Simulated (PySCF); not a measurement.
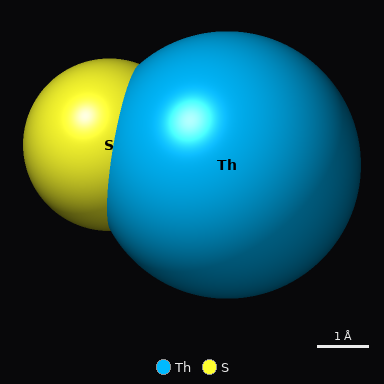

A diatomic species, drawn at its CCSD(T)/ANO-RCC-VDZP bond length. The species is neutral and a spin singlet. Program: PySCF 2.14.0; spin-free X2C-1e, Gaussian nucleus.

Give the equilibrium distance, the harmonic wavenumber and the dissociation energy to ground-configuration atoms with CCSD(T)/ANO-RCC-VDZP; CCSD/ANO-RCC-VDZP; HF/ANO-RCC-VDZP; M06-L/ANO-RCC-VDZP; MP2/ANO-RCC-VDZP; PBE/ANO-RCC-VDZP; PBE0/ANO-RCC-VDZP; SCS-MP2/ANO-RCC-VDZP; r2SCAN/ANO-RCC-VDZP.

The species is ThS.

```csv
level,r_e (Å),ω_e (cm⁻¹),D_e (eV)
CCSD(T)/ANO-RCC-VDZP,2.388,470,6.07
CCSD/ANO-RCC-VDZP,2.376,487,5.77
HF/ANO-RCC-VDZP,2.384,499,4.09
M06-L/ANO-RCC-VDZP,2.370,480,6.44
MP2/ANO-RCC-VDZP,2.365,489,6.48
PBE/ANO-RCC-VDZP,2.378,471,6.60
PBE0/ANO-RCC-VDZP,2.361,492,6.33
SCS-MP2/ANO-RCC-VDZP,2.372,486,6.26
r2SCAN/ANO-RCC-VDZP,2.374,481,6.14
```
